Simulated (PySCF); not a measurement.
C$_{7}$H$_{8}$FSi (SMILES FCc1cccc([SiH2])c1) (doublet)

| atom | x (Å) | y (Å) | z (Å) |
| --- | --- | --- | --- |
| F | -3.2046 | -1.1312 | 0.8695 |
| C | -2.1651 | -1.3795 | 0.0095 |
| C | -1.0155 | -0.4287 | 0.2072 |
| C | -1.0479 | 0.5529 | 1.1904 |
| C | 0.0355 | 1.4098 | 1.3379 |
| C | 1.1348 | 1.2972 | 0.5184 |
| C | 1.1949 | 0.3091 | -0.4807 |
| Si | 2.6407 | 0.1799 | -1.6077 |
| C | 0.0908 | -0.5461 | -0.6142 |
| H | -2.5713 | -1.2952 | -1.0062 |
| H | -1.8522 | -2.4161 | 0.1876 |
| H | -1.9109 | 0.6448 | 1.8305 |
| H | 0.0108 | 2.1705 | 2.1050 |
| H | 1.9692 | 1.9734 | 0.6420 |
| H | 2.7388 | -0.9461 | -2.5144 |
| H | 3.8410 | 0.9346 | -1.3116 |
| H | 0.1041 | -1.3173 | -1.3730 |

Geometry: GFN2-xTB.

Level of theory: UKS B3LYP, pcH-1 on C F H Si, non-relativistic, mean-field spin-orbit, GIAO in PySCF 2.14.0, density-fitted response routines.

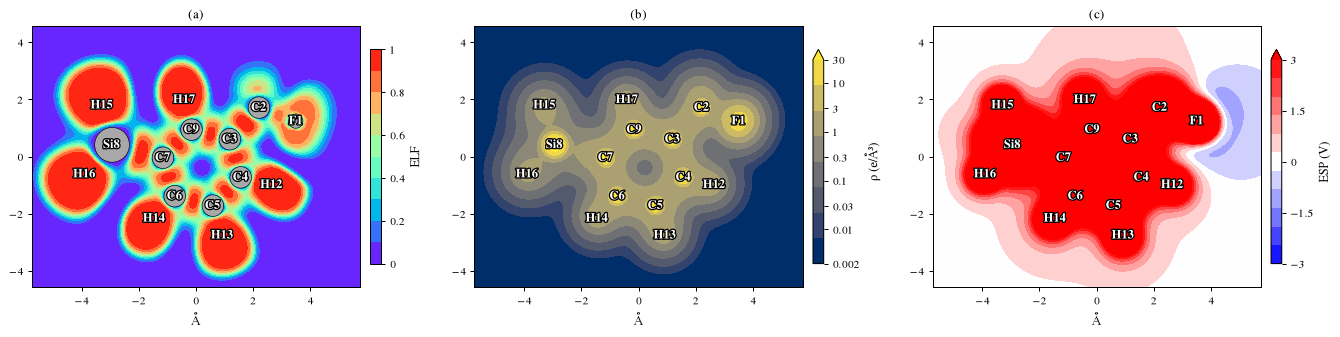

Figure 1. (a) ELF; (b) total electron density; (c) molecular electrostatic potential on the plane of atoms C5, C6 and C7. Grey discs cover the atomic cores in the ELF map.

> What does the map show?

The section cuts through F, C, Si and H sites. C–F (1.37 Å): ρ is about 2.1 e/Å³ halfway, with its minimum of 1.7 e/Å³ about 0.5 Å from C; the ELF peaks at about 0.85 between the atoms: a shared but strongly polarised pair. C–C (1.38 Å): ρ is about 2.2 e/Å³ halfway; the ELF peaks at about 0.95 between the atoms, as expected for a covalent bond. C–Si (1.84 Å): the density is about 0.99 e/Å³ at the midpoint; the ELF peaks at about 0.95 between the atoms, as expected for a shared electron pair. C–H (1.08 Å): the density is about 2.1 e/Å³ at the midpoint; the ELF climbs to about 1 towards the hydrogen, as it does in any bond to H; a covalent bond by its length. C–C (1.50 Å): the density is about 1.8 e/Å³ at the midpoint; the ELF peaks at about 0.95 between the atoms (a covalent bond). The ELF also peaks beside F1, away from the bonds: non-bonding electrons, paired or unpaired. In this plane, outside the dense part of the molecule, the potential is most negative (−1.1 V) near F1.

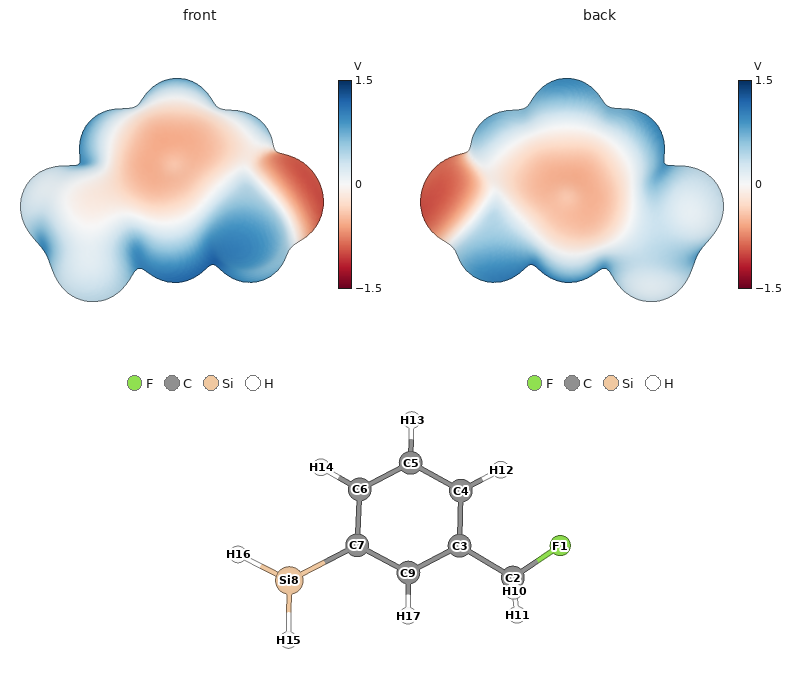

Figure 2. The molecular electrostatic potential painted on the density surface at 0.002 e/bohr³, seen from the front and from behind; the colour scale runs from red (negative) to blue (positive). The bare structure is drawn below in the same view.

> Where is the surface potential most negative and most positive?

The most negative region (about −1.0 V, or −23 kcal/mol for a unit charge) lies over F1, the most positive (about +1.2 V, or +28 kcal/mol for a unit charge) over C2 and H17.

The PySCF run behind this (17 atoms in its input) took 2 min (wall time) on one thread of Intel Xeon at 2.6 GHz, with a peak memory of 1.1 GiB. The host was shared with other jobs, which can slow a run.
